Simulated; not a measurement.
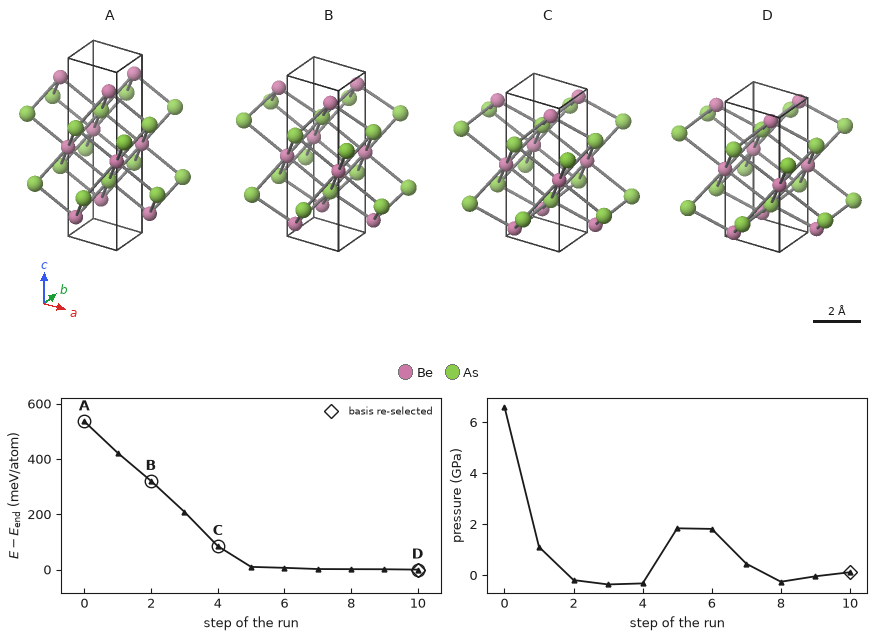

Frames of a relaxation of a crystal of Be$_{3}$As$_{2}$ (a generated structure, set up in P-3m1) (coarse preliminary run), marked on the history of the run. The picture is a ball-and-stick view of the cell of the calculation, seen slightly off an axis.

The calculation used DFT PBE, scalar-relativistic, plane waves, PAW. Set-up: plane-wave cutoff 420 eV; k-point mesh 6 × 6 × 2; occupations gaussian; smearing width 0.1 eV; no spin polarisation; cell and atoms relaxed; force threshold 0.04 eV/Å; at most 70 steps.

What happens along the run?

Answer. The largest moves relative to the cell, 0.40 Å, are those of As atoms. By element the largest moves are As 0.40 Å, Be 0.32 Å. Cell: a = b 3.246 → 3.639 Å (+12.1 %), c 7.950 → 6.004 Å (−24.5 %). Volume −5.0 %. Near-neighbour distances that change, for instance: As–Be 3.975 → 2.286 Å, As–As 3.246 → 3.639 Å, As–Be 2.295 → 2.525 Å. New near contacts form: As–Be (3.98 → 2.29 Å). Bond angles that change, for instance: As–Be–As 90.0° → 105.1°, Be–As–Be 90.0° → 105.1°, Be–As–Be 180.0° → 169.9°. The space group stays P-3m1 (No. 164). The energy falls by 536 meV per atom in 9 accepted moves (10 points after the start). Largest force component: 1.1 eV/Å at the start, 0.017 eV/Å at the end. The pressure goes from 6.61 to 0.12 GPa. At 1 point the geometry stayed and the basis and grid were re-selected for the new cell (energy shift of 1.4 meV per atom at most each time). The run took 19 s on 1 thread of Arm Neoverse V1 (shared host), peak memory 0.33 GiB. Energy changes below include the shifts from bases selected anew. From step 0 to 2: As atoms move most (0.21 Å), volume +1.2 %, energy −215 meV per atom. From step 2 to 4: As atoms move most (0.15 Å), volume −4.4 %, energy −235 meV per atom. From step 4 to 10: Be atoms move most (0.13 Å), volume −1.9 %, energy −85.2 meV per atom.

```json
{"step": "0", "E − E(0), meV/atom": "0.00", "largest force component, eV/Å": "1.0736", "pressure, GPa": "6.61", "volume, Å³/atom": "14.505", "note": ""}
{"step": "1", "E − E(0), meV/atom": "-113.61", "largest force component, eV/Å": "1.1135", "pressure, GPa": "1.11", "volume, Å³/atom": "14.860", "note": ""}
{"step": "2", "E − E(0), meV/atom": "-215.35", "largest force component, eV/Å": "1.0280", "pressure, GPa": "-0.19", "volume, Å³/atom": "14.683", "note": ""}
{"step": "3", "E − E(0), meV/atom": "-326.71", "largest force component, eV/Å": "1.2033", "pressure, GPa": "-0.36", "volume, Å³/atom": "14.385", "note": ""}
{"step": "4", "E − E(0), meV/atom": "-450.54", "largest force component, eV/Å": "0.9623", "pressure, GPa": "-0.32", "volume, Å³/atom": "14.036", "note": ""}
{"step": "5", "E − E(0), meV/atom": "-525.86", "largest force component, eV/Å": "0.4111", "pressure, GPa": "1.84", "volume, Å³/atom": "13.547", "note": ""}
{"step": "6", "E − E(0), meV/atom": "-529.25", "largest force component, eV/Å": "0.5464", "pressure, GPa": "1.82", "volume, Å³/atom": "13.614", "note": ""}
{"step": "7", "E − E(0), meV/atom": "-533.66", "largest force component, eV/Å": "0.1042", "pressure, GPa": "0.45", "volume, Å³/atom": "13.718", "note": ""}
{"step": "8", "E − E(0), meV/atom": "-534.13", "largest force component, eV/Å": "0.0642", "pressure, GPa": "-0.26", "volume, Å³/atom": "13.822", "note": ""}
{"step": "9", "E − E(0), meV/atom": "-534.43", "largest force component, eV/Å": "0.0178", "pressure, GPa": "-0.04", "volume, Å³/atom": "13.773", "note": ""}
{"step": "10", "E − E(0), meV/atom": "-535.78", "largest force component, eV/Å": "0.0175", "pressure, GPa": "0.12", "volume, Å³/atom": "13.773", "note": "same geometry, new basis"}
```

Limits of the set-up: the k-point mesh may be coarse for a cell with partly filled bands.
